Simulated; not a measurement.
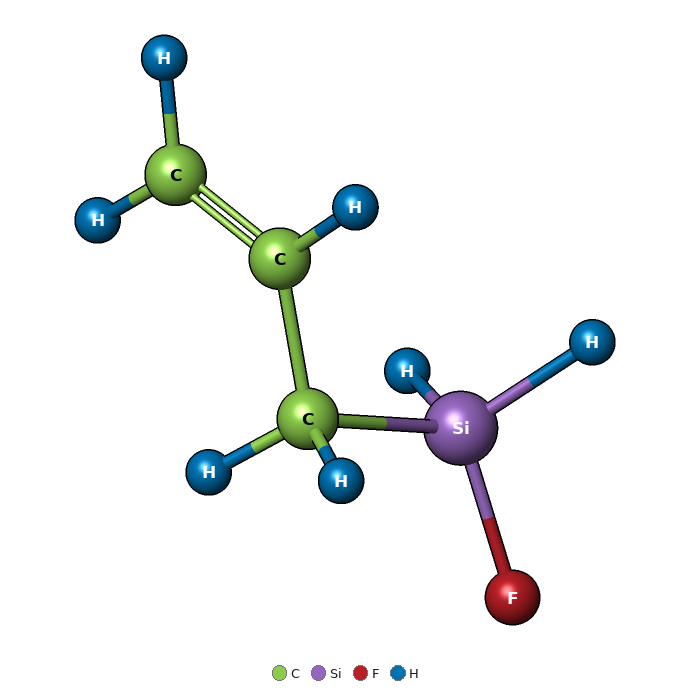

Harmonic vibrations computed with RKS PBE0-D4/def2-TZVP at a stationary point of the same level.

Q: How many imaginary frequencies does it have?

A: A minimum: no imaginary frequency, and the lowest mode lies at 62 cm⁻¹.

Q: How many vibrational modes are there, and where do they lie?

A: 30 modes: 62, 78, 179, 275, 416, 513, 604, 729, 767, 842, 860, 912, 943, 949, 964, 1029, 1049, 1170, 1213, 1329, 1429, 1456, 1712, 2233, 2243, 3059, 3114, 3151, 3158, 3244 cm⁻¹.

The PBE0-D4/def2-TZVP vibrational analysis behind this (12 atoms in its input) took 81 s on one NVIDIA H100 GPU, with 2 threads of AMD EPYC 7R13. The host and GPU were shared, and the program was a development build.
